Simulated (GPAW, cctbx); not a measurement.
# CaF₂: does the functional change the density? PBE, LDA, RPBE and r²SCAN

CaF₂ in the cubic space group Fm3̄m; a = 5.486 Å. The same cell was run with PBE, LDA, RPBE and r²SCAN in GPAW, and the bars show how far three structure factors of the conventional cell lie from those by PBE. The geometry is the one relaxed with PBE. Core electrons are frozen as in free atoms, for r²SCAN as in those by PBE.

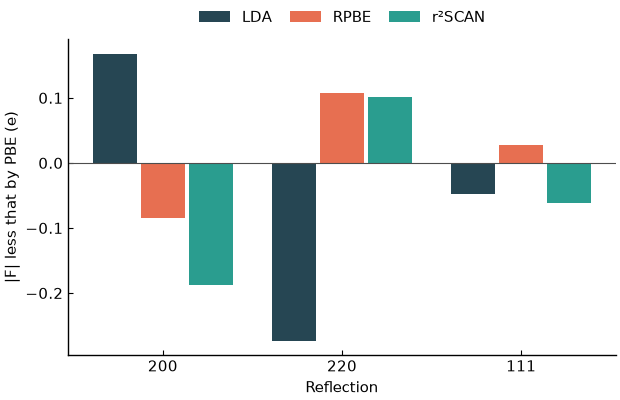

| functional | F(200) (e) | F(220) (e) | F(111) (e) |
| --- | --- | --- | --- |
| PBE | 1.432 | 97.830 | 62.620 |
| LDA | 1.600 | 97.557 | 62.572 |
| RPBE | 1.348 | 97.937 | 62.647 |
| r²SCAN | 1.244 | 97.932 | 62.559 |

The largest difference is −0.273 e, by LDA on 220. For comparison, bonding itself changes |F| of 220 by 1.295 e with PBE, so the choice of functional is a small correction to it.

Unless a measurement is named, the values are calculated.

Measured cost of the runs behind these results (CaF2), on shared hosts:

| program | run | level | atoms | k-mesh | cutoff | hardware | runs | wall time |
| --- | --- | --- | --- | --- | --- | --- | --- | --- |
| GPAW | SCF and density | PBE | 3 | 6×6×6 | 550 eV | 4 MPI ranks of Arm Neoverse V2 | 1 | 4.7 s |
| cctbx | structure factors | – | – | – | – | 1 thread of Arm Neoverse V2 | 3 | 0.25 to 0.27 s each |
| GPAW | SCF and density | LDA | 3 | 6×6×6 | 550 eV | 4 MPI ranks of Arm Neoverse V2 | 1 | 4.3 s |
| GPAW | SCF and density | RPBE | 3 | 6×6×6 | 550 eV | 4 MPI ranks of Arm Neoverse V2 | 1 | 4.5 s |
| GPAW | SCF and density | r2SCAN | 3 | 6×6×6 | 550 eV | 4 MPI ranks of Arm Neoverse V2 | 1 | 27 s |

Each time is that of one step. Some steps read the files of earlier runs, which need not all be listed here.
